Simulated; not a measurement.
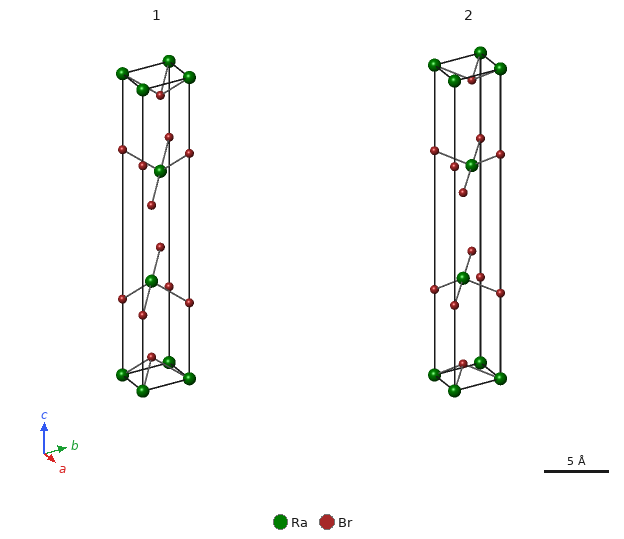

Two geometries of solid RaBr2 (built on the CdCl2 type) (coarse preliminary run), drawn at one scale. One is the start of a relaxation, the other its converged end. Style: ball-and-stick. Shown: the conventional cell (3 times the calculation's cell), slightly off an axis. Lengths and directions refer to the drawn axes.

Level of theory: DFT PBE, scalar-relativistic, plane waves, PAW. Settings: plane-wave cutoff 600 eV; k-point mesh 4 × 4 × 4; occupations gaussian; smearing width 0.05 eV; no spin polarisation; cell relaxed at fixed volume; force threshold 0.04 eV/Å; at most 40 steps.

> Which of the two is the end point?

Structure 2 is the relaxed one. The largest moves relative to the cell, 0.60 Å, are those of Br atoms. Ra stays in place. The drawn cell changes at constant volume: a = b 5.372 → 5.298 Å (−1.4 %), c 24.364 → 25.058 Å (+2.8 %). Near-neighbour distances that change, for instance: Br–Ra 3.681 → 3.378 Å. Bond angles that change, for instance: Br–Ra–Br 86.3° → 76.7°, Ra–Br–Ra 93.7° → 103.3°, Br–Ra–Br 93.7° → 103.3°. The space group stays R-3m (No. 166). Over 3 accepted moves (4 points after the start) the energy falls by 200 meV per atom. The largest force component goes from 0.93 to 0.0076 eV/Å. Pressure: −2.69 GPa at the start and −0.47 GPa at the end. At 1 point the geometry stayed and the basis and grid were re-selected for the new cell (energy shift of less than 0.05 meV per atom at most each time). Cost: 6.5 s on 2 threads of AMD EPYC 9R45 96-Core Processor (Zen 5), on a shared host, peak memory 0.99 GiB.
